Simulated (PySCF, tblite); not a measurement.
# C₃H₆O₂: changes of charge, electronic excitations, EPR parameters, part 2 of 4

tblite 0.8.0 and PySCF 2.14.0. Atoms count from 0. The steps go on from the part before.

## Step 10: Geometry optimisation at PBE0-D3(BJ)/def2-SVP

This step treats C3H6O2+ (doublet), labelled `C[O+]C(C)=O` (the label fixes atoms and charge, not where charge and spin sit).

What the job is given:

```
{"job": {"xc": "PBE0", "basis": "def2-SVP", "d3": "d3bj", "grid": 1, "kind": "geom"}, "charge": 1, "multiplicity": 2}
C      1.807514     0.382631     0.094258
O      0.474073     0.217534     0.507028
C     -0.365870    -0.395980    -0.292047
C     -1.821411    -0.152061     0.116226
O     -0.127019    -1.086436    -1.236277
H      1.947728     1.301779    -0.498038
H      2.379703     0.536795     1.019170
H      2.145701    -0.469323    -0.508648
H     -2.498881    -0.624640    -0.592973
H     -2.009962     0.919685     0.183791
H     -1.909999    -0.618310     1.104307
```

What it wrote:

```text
step   0  E = -267.51444434  max force = 0.078365
step   1  E = -267.52446930  max force = 0.024611
step   2  E = -267.52614447  max force = 0.016621
step   3  E = -267.52733145  max force = 0.005256
step   4  E = -267.52755118  max force = 0.003585
step   5  E = -267.52761496  max force = 0.001645
step   6  E = -267.52763655  max force = 0.000553
step   7  E = -267.52765159  max force = 0.001320
step   8  E = -267.52767481  max force = 0.002824
step   9  E = -267.52770540  max force = 0.003550
step  10  E = -267.52774615  max force = 0.002321
step  11  E = -267.52777313  max force = 0.000488
step  12  E = -267.52778166  max force = 0.000580
step  13  E = -267.52778873  max force = 0.001328
step  14  E = -267.52778878  max force = 0.002763
step  15  E = -267.52778953  max force = 0.002408
step  16  E = -267.52780204  max force = 0.000536
step  17  E = -267.52780605  max force = 0.000503
step  18  E = -267.52780819  max force = 0.000712
step  19  E = -267.52781006  max force = 0.000437
optimisation converged
```

Run time: 76 s. Hardware: 1 thread of Arm Neoverse V2, shared host.

Along the way:

| step | energy from step 0 (eV) | largest force component (eV/Å) |
| --- | --- | --- |
| 0 | 0.0000 | 4.0297 |
| 1 | -0.2728 | 1.2655 |
| 2 | -0.3184 | 0.8547 |
| 3 | -0.3507 | 0.2703 |
| 4 | -0.3567 | 0.1843 |
| 5 | -0.3584 | 0.0846 |
| 6 | -0.3590 | 0.0284 |
| 7 | -0.3594 | 0.0679 |
| 8 | -0.3600 | 0.1452 |
| 9 | -0.3609 | 0.1825 |
| 10 | -0.3620 | 0.1194 |
| 11 | -0.3627 | 0.0251 |
| 12 | -0.3629 | 0.0298 |
| 13 | -0.3631 | 0.0683 |
| 14 | -0.3631 | 0.1421 |
| 15 | -0.3631 | 0.1238 |
| 16 | -0.3635 | 0.0276 |
| 17 | -0.3636 | 0.0259 |
| 18 | -0.3636 | 0.0366 |
| 19 | -0.3637 | 0.0225 |

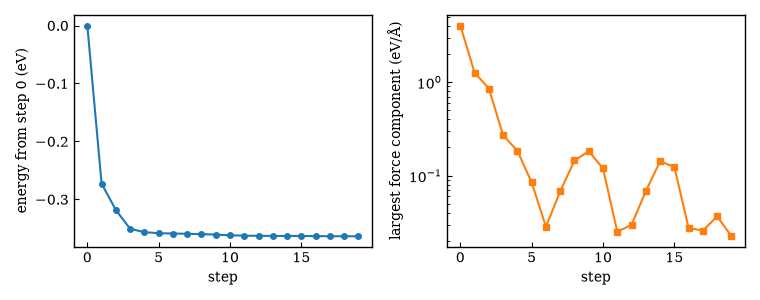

Energy and largest force along the relaxation.

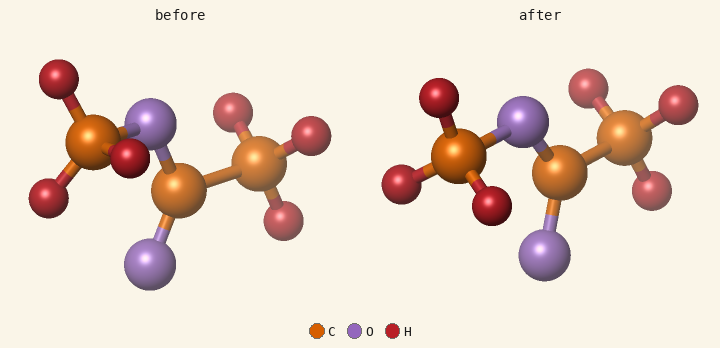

Before and after, at one scale.

Distances of close pairs at the start and the end, largest changes first:

| bond | before (Å) | after (Å) | change (Å) |
| --- | --- | --- | --- |
| C2–O4 | 1.194 | 1.258 | +0.064 |
| C0–O1 | 1.406 | 1.464 | +0.059 |
| O1–C2 | 1.312 | 1.264 | -0.048 |
| C2–C3 | 1.531 | 1.486 | -0.045 |
| C3–H9 | 1.090 | 1.103 | +0.013 |
| C3–H8 | 1.089 | 1.099 | +0.010 |
| C3–H10 | 1.096 | 1.104 | +0.008 |
| C0–H6 | 1.098 | 1.093 | -0.005 |

The next job starts from the end point, and lists it.

| at the end point | value |
| --- | --- |
| rotational constants (GHz, main isotopes) | 11.023, 3.975, 3.038 |
| ⟨S²⟩ | 0.755 |

## Step 11: Harmonic vibrations (C₃H₆O₂+ (doublet), C[O+]C(C)=O): PBE0-D3(BJ)/def2-SVP

What the job is given:

```
{"job": {"xc": "PBE0", "basis": "def2-SVP", "d3": "d3bj", "grid": 2, "kind": "hessian"}, "charge": 1, "multiplicity": 2}
C      1.883123     0.290565    -0.204960
O      0.544341     0.341652     0.385501
C     -0.449175    -0.189441    -0.187088
C     -1.805771    -0.144292     0.418545
O     -0.365219    -0.787282    -1.290626
H      1.859732     0.794771    -1.180120
H      2.518505     0.829344     0.503192
H      2.190451    -0.759919    -0.293156
H     -2.562696    -0.624504    -0.216657
H     -2.052602     0.920301     0.571476
H     -1.738508    -0.664968     1.389410
```

What it wrote:

```text
coarse grid: 9152 points
cycle   1  E = -267.3792906511  dE =  9.524e-01  |g| = 4.557e-01  |ddm| = 2.329e+00
cycle   2  E = -267.2644986063  dE =  1.148e-01  |g| = 7.442e-01  |ddm| = 8.528e-01
cycle   3  E = -267.4757084081  dE = -2.112e-01  |g| = 5.809e-02  |ddm| = 5.169e-01
cycle   4  E = -267.4768876205  dE = -1.179e-03  |g| = 5.516e-02  |ddm| = 8.632e-02
cycle   5  E = -267.4782040257  dE = -1.316e-03  |g| = 1.953e-02  |ddm| = 5.341e-02
cycle   6  E = -267.4784071407  dE = -2.031e-04  |g| = 7.310e-03  |ddm| = 2.150e-02
cycle   7  E = -267.4784573088  dE = -5.017e-05  |g| = 2.606e-03  |ddm| = 1.220e-02
cycle   8  E = -267.4784656481  dE = -8.339e-06  |g| = 9.352e-04  |ddm| = 5.254e-03
final grid: 88272 points
cycle   9  E = -267.5277705769  dE = -1.069e-05  |g| = 7.437e-03  |ddm| = 1.384e-02
cycle  10  E = -267.5277433290  dE =  2.725e-05  |g| = 1.136e-02  |ddm| = 1.254e-02
cycle  11  E = -267.5277932257  dE = -4.990e-05  |g| = 7.945e-04  |ddm| = 7.576e-03
cycle  12  E = -267.5277935560  dE = -3.303e-07  |g| = 2.117e-04  |ddm| = 7.516e-04
cycle  13  E = -267.5277936107  dE = -5.475e-08  |g| = 2.255e-04  |ddm| = 4.713e-04
cycle  14  E = -267.5277936461  dE = -3.533e-08  |g| = 5.635e-05  |ddm| = 2.987e-04
cycle  15  E = -267.5277936517  dE = -5.621e-09  |g| = 2.325e-05  |ddm| = 1.757e-04
cycle  16  E = -267.5277936523  dE = -5.827e-10  |g| = 6.203e-06  |ddm| = 5.061e-05
cycle  17  E = -267.5277936523  dE = -6.241e-11  |g| = 2.525e-06  |ddm| = 1.639e-05
converged SCF energy = -267.5277936523

mode    cm-1
  1      63.3
  2     103.7
  3     192.0
  4     224.6
  5     351.4
  6     529.9
  7     599.0
  8     845.9
  9     961.6
 10     987.0
 11    1005.4
 12    1153.8
 13    1196.5
 14    1270.0
 15    1356.9
 16    1411.7
 17    1413.9
 18    1444.9
 19    1462.6
 20    1464.0
 21    1640.9
 22    3043.8
 23    3090.5
 24    3155.5
 25    3191.9
 26    3215.5
 27    3260.8
ZPE 231.102  H(298)-E 250.552  G(298)-E 151.839 kJ/mol  S 331.09 J/(mol K)
```

Run time: 3.3 min. Hardware: 1 thread of Arm Neoverse V2, shared host; peak memory 1.6 GiB.

Zero-point energy 231.10 kJ/mol (xTB gave 215.36).

## Step 12: Single point (C3H6O2): wB97X-D3(BJ)/ma-def2-TZVP

Geometry: PBE0-D3(BJ)/def2-SVP, that of another charge or spin state.

The job, as its differences from that of step 11:

```diff
@@ -1,2 +1,2 @@
-{"job": {"xc": "PBE0", "basis": "def2-SVP", "d3": "d3bj", "grid": 2, "kind": "hessian"}, "charge": 1, "multiplicity": 2}
+{"job": {"kind": "sp", "xc": "wB97X", "basis": "ma-def2-TZVP", "d3": "d3bj", "grid": 2}, "charge": 0, "multiplicity": 1}
 C      1.883123     0.290565    -0.204960
```

What it wrote:

```text
coarse grid: 9152 points
cycle   1  E = -268.3934352992  dE =  8.295e-01  |g| = 9.559e-01  |ddm| = 2.297e+00
cycle   2  E = -268.2775123139  dE =  1.159e-01  |g| = 1.313e+00  |ddm| = 1.720e+00
cycle   3  E = -268.5703253278  dE = -2.928e-01  |g| = 1.405e-01  |ddm| = 1.099e+00
cycle   4  E = -268.5731192239  dE = -2.794e-03  |g| = 6.516e-02  |ddm| = 9.295e-02
cycle   5  E = -268.5738410942  dE = -7.219e-04  |g| = 9.755e-03  |ddm| = 4.880e-02
cycle   6  E = -268.5738673984  dE = -2.630e-05  |g| = 3.521e-03  |ddm| = 1.565e-02
cycle   7  E = -268.5738717504  dE = -4.352e-06  |g| = 1.019e-03  |ddm| = 6.862e-03
final grid: 88272 points
cycle   8  E = -268.5693554409  dE = -3.929e-05  |g| = 6.120e-03  |ddm| = 3.458e-02
cycle   9  E = -268.5693549361  dE =  5.049e-07  |g| = 6.436e-03  |ddm| = 6.714e-03
cycle  10  E = -268.5693614046  dE = -6.469e-06  |g| = 5.622e-04  |ddm| = 3.385e-03
cycle  11  E = -268.5693614440  dE = -3.938e-08  |g| = 3.558e-04  |ddm| = 5.068e-04
cycle  12  E = -268.5693614655  dE = -2.154e-08  |g| = 8.034e-05  |ddm| = 2.779e-04
cycle  13  E = -268.5693614669  dE = -1.367e-09  |g| = 1.847e-05  |ddm| = 6.480e-05
converged SCF energy = -268.5693614669
```

Wall time 7.2 s (1 thread of Arm Neoverse V2, shared host); peak memory 0.67 GiB.

## Step 13: Single point (C₃H₆O₂+ (doublet), C[O+]C(C)=O): wB97X-D3(BJ)/ma-def2-TZVP

Geometry: PBE0-D3(BJ)/def2-SVP.

The job, as its differences from that of step 12:

```diff
@@ -1,2 +1,2 @@
-{"job": {"kind": "sp", "xc": "wB97X", "basis": "ma-def2-TZVP", "d3": "d3bj", "grid": 2}, "charge": 0, "multiplicity": 1}
+{"job": {"kind": "sp", "xc": "wB97X", "basis": "ma-def2-TZVP", "d3": "d3bj", "grid": 2}, "charge": 1, "multiplicity": 2}
 C      1.883123     0.290565    -0.204960
```

What it wrote:

```text
final grid: 88272 points
cycle   1  E = -268.0923234542  dE =  6.097e-03  |g| = 5.879e-01  |ddm| = 6.364e-01
cycle   2  E = -268.0152951808  dE =  7.703e-02  |g| = 7.316e-01  |ddm| = 6.187e-01
cycle   3  E = -268.2075363972  dE = -1.922e-01  |g| = 6.810e-02  |ddm| = 3.931e-01
cycle   4  E = -268.2097720278  dE = -2.236e-03  |g| = 2.635e-02  |ddm| = 5.203e-02
cycle   5  E = -268.2104089299  dE = -6.369e-04  |g| = 1.290e-02  |ddm| = 2.667e-02
cycle   6  E = -268.2105834679  dE = -1.745e-04  |g| = 5.453e-03  |ddm| = 1.192e-02
cycle   7  E = -268.2106739872  dE = -9.052e-05  |g| = 1.786e-03  |ddm| = 1.491e-02
cycle   8  E = -268.2106785944  dE = -4.607e-06  |g| = 6.479e-04  |ddm| = 2.985e-03
cycle   9  E = -268.2106793527  dE = -7.583e-07  |g| = 2.591e-04  |ddm| = 1.292e-03
cycle  10  E = -268.2106795380  dE = -1.853e-07  |g| = 1.175e-04  |ddm| = 5.910e-04
cycle  11  E = -268.2106796015  dE = -6.349e-08  |g| = 4.886e-05  |ddm| = 3.974e-04
cycle  12  E = -268.2106796139  dE = -1.247e-08  |g| = 1.803e-05  |ddm| = 2.087e-04
cycle  13  E = -268.2106796153  dE = -1.381e-09  |g| = 8.290e-06  |ddm| = 6.804e-05
converged SCF energy = -268.2106796153
```

Wall time 16 s (1 thread of Arm Neoverse V2, shared host); peak memory 0.78 GiB.

## Step 14: Single point (C₃H₆O₂): wB97X-D3(BJ)/ma-def2-TZVP in tetrahydrofuran

Geometry: PBE0-D3(BJ)/def2-SVP.

What the job is given:

```
{"job": {"kind": "sp", "xc": "wB97X", "basis": "ma-def2-TZVP", "d3": "d3bj", "grid": 2, "solvent": "tetrahydrofuran"}, "charge": 0, "multiplicity": 1}
C      1.812162     0.317021     0.126971
O      0.458641     0.255680     0.538601
C     -0.405647    -0.214636    -0.372157
C     -1.809551    -0.208304     0.157585
O     -0.070201    -0.575072    -1.468851
H      1.926915     0.964951    -0.755025
H      2.374584     0.727653     0.973609
H      2.190880    -0.682971    -0.131516
H     -2.463796    -0.749709    -0.534252
H     -2.157671     0.831116     0.254935
H     -1.845588    -0.659396     1.158825
```

What it wrote:

```text
final grid: 88272 points
cycle   1  E = -268.5913645698  dE = -5.894e-04  |g| = 2.452e-02  |ddm| = 1.629e-01
cycle   2  E = -268.5913669613  dE = -2.392e-06  |g| = 2.850e-02  |ddm| = 5.464e-02
cycle   3  E = -268.5914996737  dE = -1.327e-04  |g| = 3.107e-03  |ddm| = 1.580e-02
cycle   4  E = -268.5915040876  dE = -4.414e-06  |g| = 1.672e-03  |ddm| = 1.342e-02
cycle   5  E = -268.5915047754  dE = -6.879e-07  |g| = 4.296e-04  |ddm| = 3.540e-03
cycle   6  E = -268.5915048394  dE = -6.399e-08  |g| = 1.100e-04  |ddm| = 1.154e-03
cycle   7  E = -268.5915048455  dE = -6.056e-09  |g| = 3.682e-05  |ddm| = 3.439e-04
converged SCF energy = -268.5915048455
```

Wall time 6.6 s (1 thread of Arm Neoverse V2, shared host); peak memory 0.8 GiB.

## Step 15: Single point (C3H6O2+ (doublet), C[O+]C(C)=O): wB97X-D3(BJ)/ma-def2-TZVP in tetrahydrofuran

Geometry: PBE0-D3(BJ)/def2-SVP.

What the job is given:

```
{"job": {"kind": "sp", "xc": "wB97X", "basis": "ma-def2-TZVP", "d3": "d3bj", "grid": 2, "solvent": "tetrahydrofuran"}, "charge": 1, "multiplicity": 2}
C      1.883123     0.290565    -0.204960
O      0.544341     0.341652     0.385501
C     -0.449175    -0.189441    -0.187088
C     -1.805771    -0.144292     0.418545
O     -0.365219    -0.787282    -1.290626
H      1.859732     0.794771    -1.180120
H      2.518505     0.829344     0.503192
H      2.190451    -0.759919    -0.293156
H     -2.562696    -0.624504    -0.216657
H     -2.052602     0.920301     0.571476
H     -1.738508    -0.664968     1.389410
```

What it wrote:

```text
final grid: 88272 points
cycle   1  E = -268.2933820517  dE = -2.869e-04  |g| = 9.963e-03  |ddm| = 8.698e-02
cycle   2  E = -268.2934010479  dE = -1.900e-05  |g| = 8.432e-03  |ddm| = 2.028e-02
cycle   3  E = -268.2934268467  dE = -2.580e-05  |g| = 1.334e-03  |ddm| = 4.710e-03
cycle   4  E = -268.2934276660  dE = -8.192e-07  |g| = 4.125e-04  |ddm| = 2.135e-03
cycle   5  E = -268.2934278290  dE = -1.631e-07  |g| = 1.704e-04  |ddm| = 1.182e-03
cycle   6  E = -268.2934278576  dE = -2.860e-08  |g| = 9.573e-05  |ddm| = 1.856e-04
cycle   7  E = -268.2934278771  dE = -1.949e-08  |g| = 5.340e-05  |ddm| = 1.524e-04
cycle   8  E = -268.2934278905  dE = -1.335e-08  |g| = 2.575e-05  |ddm| = 1.825e-04
cycle   9  E = -268.2934278932  dE = -2.725e-09  |g| = 8.736e-06  |ddm| = 9.590e-05
converged SCF energy = -268.2934278932
```

It took 12 s on 1 thread of Arm Neoverse V2, shared host; peak memory 0.79 GiB.

## Step 16: Changes of charge: wB97X-D3(BJ)/ma-def2-TZVP

This step combines the energies above: geometries from PBE0-D3(BJ)/def2-SVP, zero-point and thermal terms from PBE0-D3(BJ)/def2-SVP.

What the job is given:

```
{"job": {"kind": "rx", "dirs": [1], "geom": {"xc": "PBE0", "basis": "def2-SVP", "d3": "d3bj", "grid": 1}, "hess": 1, "level": {"xc": "wB97X", "basis": "ma-def2-TZVP", "d3": "d3bj", "solvents": ["tetrahydrofuran"]}}, "charge": 0, "multiplicity": 1}
C      1.812162     0.317021     0.126971
O      0.458641     0.255680     0.538601
C     -0.405647    -0.214636    -0.372157
C     -1.809551    -0.208304     0.157585
O     -0.070201    -0.575072    -1.468851
H      1.926915     0.964951    -0.755025
H      2.374584     0.727653     0.973609
H      2.190880    -0.682971    -0.131516
H     -2.463796    -0.749709    -0.534252
H     -2.157671     0.831116     0.254935
H     -1.845588    -0.659396     1.158825
```

Output (the driver's rows laid out field by field):

```text
ionisation and electron attachment, wB97X-D3(BJ)/ma-def2-TZVP // PBE0-D3(BJ)/def2-SVP

row 1
  change                  oxidation
  charge                  1
  multiplicity            2
  vertical_ev             10.533
  vertical_s2             0.756
  formula                 C3H6O2
  smiles                  C[O+]C(C)=O
  kept                    yes
  pieces                  1
  point_group             C1
  adiabatic_electronic_ev 10.1714
  adiabatic_ev            10.1144
  free_energy_ev          10.091
  s2                      0.755
  bonds_moved             1 2 1.341 1.264; 2 4 1.202 1.258; 0 1 1.416 1.464; 2 3 1.501 1.486
  spin_on                 4 O 0.919; 3 C 0.082
  charge_moved            4 O 0.462; 1 O 0.149
  vertical_back_ev        9.7602
  relaxation_parent_ev    0.4111
  relaxation_ion_ev       0.3617
  reorganisation_ev       0.7728
  solution                solvent tetrahydrofuran, absolute_potential_v 8.0307, solvation_parent_kj -18.47, solvation_ion_kj -217.26
```

Wall time 7.6 min (1 thread of Arm Neoverse V2, shared host); peak memory 0.79 GiB.

Energy taken up on oxidation, or given off on reduction (eV; adiabatic with zero-point energy):

| change | product | vertical | adiabatic | free energy | reorganisation | ⟨S²⟩ |
| --- | --- | --- | --- | --- | --- | --- |
| oxidation (multiplicity 2) | C[O+]C(C)=O | 10.53 | 10.11 | 10.09 | 0.77 | 0.76 |

On oxidation to multiplicity 2 charge changes most on O4 (+0.46 e), O1 (+0.15 e); the spin sits on O4 (0.92), C3 (0.08); the bond O1–C2 goes from 1.341 to 1.264 Å; the absolute potential is 8.03 V in tetrahydrofuran.

## Step 17: Electronic excitations: TDDFT CAM-B3LYP/def2-SVPD

The job, as its differences from that of step 16:

```diff
@@ -1,2 +1,2 @@
-{"job": {"kind": "rx", "dirs": [1], "geom": {"xc": "PBE0", "basis": "def2-SVP", "d3": "d3bj", "grid": 1}, "hess": 1, "level": {"xc": "wB97X", "basis": "ma-def2-TZVP", "d3": "d3bj", "solvents": ["tetrahydrofuran"]}}, "charge": 0, "multiplicity": 1}
+{"job": {"kind": "uv", "xc": "CAM-B3LYP", "basis": "def2-SVPD", "nstates": 6, "ntriplets": 0}, "charge": 0, "multiplicity": 1}
 C      1.812162     0.317021     0.126971
```

Method: TDDFT CAM-B3LYP/def2-SVPD, vertical, gas phase, core orbitals frozen in the response.

What it wrote:

```text
coarse grid: 9152 points
cycle   1  E = -267.8801281448  dE =  7.372e-01  |g| = 8.818e-01  |ddm| = 4.306e+00
cycle   2  E = -267.7105401415  dE =  1.696e-01  |g| = 1.342e+00  |ddm| = 2.164e+00
cycle   3  E = -268.0290408384  dE = -3.185e-01  |g| = 1.535e-01  |ddm| = 1.437e+00
cycle   4  E = -268.0327190075  dE = -3.678e-03  |g| = 6.629e-02  |ddm| = 1.754e-01
cycle   5  E = -268.0334838443  dE = -7.648e-04  |g| = 1.165e-02  |ddm| = 6.158e-02
cycle   6  E = -268.0335138150  dE = -2.997e-05  |g| = 3.461e-03  |ddm| = 1.984e-02
cycle   7  E = -268.0335169827  dE = -3.168e-06  |g| = 7.165e-04  |ddm| = 6.653e-03
final grid: 88272 points
cycle   8  E = -268.0931874140  dE = -2.325e-05  |g| = 3.332e-03  |ddm| = 4.837e-02
cycle   9  E = -268.0931870813  dE =  3.328e-07  |g| = 3.786e-03  |ddm| = 9.887e-03
cycle  10  E = -268.0931898449  dE = -2.764e-06  |g| = 5.915e-04  |ddm| = 3.955e-03
cycle  11  E = -268.0931899052  dE = -6.032e-08  |g| = 1.877e-04  |ddm| = 7.642e-04
cycle  12  E = -268.0931899103  dE = -5.131e-09  |g| = 9.405e-05  |ddm| = 2.542e-04
cycle  13  E = -268.0931899121  dE = -1.713e-09  |g| = 8.898e-06  |ddm| = 8.963e-05
cycle  14  E = -268.0931899121  dE = -2.456e-11  |g| = 3.743e-06  |ddm| = 1.937e-05
converged SCF energy = -268.0931899121

Static polarisability (au): isotropic 45.230, principal 36.529 46.029 53.131

Singlet excitations
state   eV       nm        f      main configurations
  1   5.9690    207.7   0.00104   H->L+1 0.94
  2   7.7823    159.3   0.01905   H->L 0.86
  3   8.2536    150.2   0.13639   H-1->L+1 0.82, H-1->L 0.08
  4   8.4205    147.2   0.01895   H-1->L 0.84, H-1->L+1 0.08
  5   8.8242    140.5   0.00056   H->L+2 0.89
  6   8.8869    139.5   0.00002   H-2->L+1 0.86
```

Wall time 10 s (1 thread of Arm Neoverse V2, shared host); peak memory 0.68 GiB.

Frontier orbitals and where they lie:

| orbital | eV | atoms |
| --- | --- | --- |
| HOMO−3 | -12.04 | O4 27 %, C3 19 %, C2 14 % |
| HOMO−2 | -11.74 | O1 40 %, C0 22 %, O4 10 % |
| HOMO−1 | -10.33 | O1 46 %, O4 26 %, C0 11 % |
| HOMO | -9.61 | O4 68 %, O1 10 %, C3 9 % |
| LUMO | 1.22 | C0 20 %, C2 20 %, C3 16 % |
| LUMO+1 | 1.41 | C2 35 %, O4 29 %, O1 12 % |
| LUMO+2 | 1.80 | C3 18 %, C0 16 %, H6 10 % |

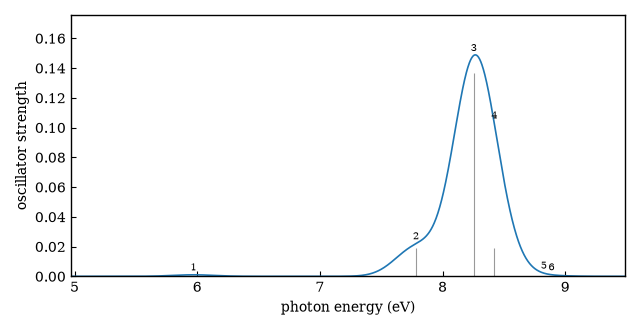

Absorption spectrum from the 6 singlet states computed; above the last one it falls off for lack of states. Lines are broadened to a width of 0.40 eV (Gaussian).

Further results of this job:

| property | computed |
| --- | --- |
| dipole moment (D) | 1.96 |
| polarisability (Å³) | 6.70 |
| HOMO–LUMO gap (eV) | 10.83 |
| −ε(HOMO) (eV) | 9.61 |

[end of part 2 of 4]
